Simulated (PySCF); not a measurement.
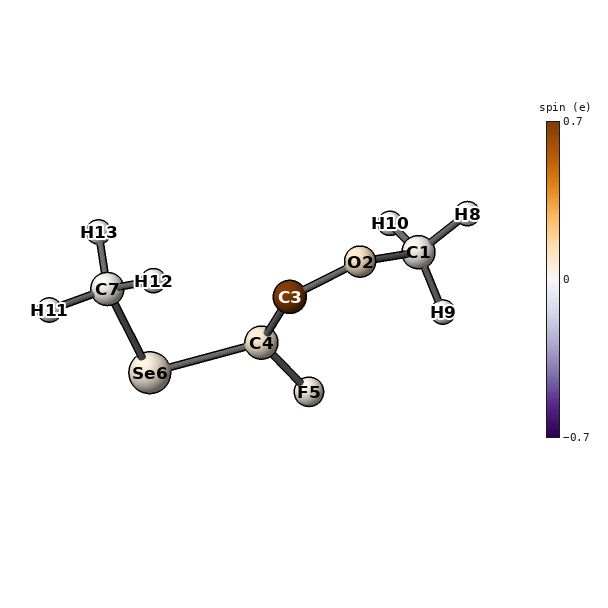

Atoms are coloured by their Mulliken spin populations. The species is neutral and a spin doublet. The computed structure is the end point of a GFN2-xTB optimisation. No frequency run is at hand to confirm it as a minimum. Level of theory: UKS B3LYP, def2-TZVP-core on Se, pcH-1 on C F H O, non-relativistic (PySCF 2.14.0).

> Which atom carries the largest spin population?

C3 (0.69 e).

> Which atom has the lowest spin population?

H12 (−0.01 e).

Give the Mulliken spin populations atom by atom.

```tsv
atom	value (e)
C1	0.02
O2	0.10
C3	0.69
C4	0.07
F5	0.04
Se6	0.06
C7	0.01
H8	0.00
H9	0.01
H10	0.00
H11	0.00
H12	−0.01
H13	0.00
```

Mulliken values depend strongly on the basis set. The geometry is semi-empirical. Around Se such bond lengths and angles can be off by a tenth of an ångström or more and by several degrees, and values that hang on the shape move with them.

Cost: the PySCF run behind this (13 atoms in its input) needed 4.9 min (wall time) on one thread of Arm Neoverse N1, with a peak memory of 1.3 GiB. The host was shared with other jobs, which can slow a run.
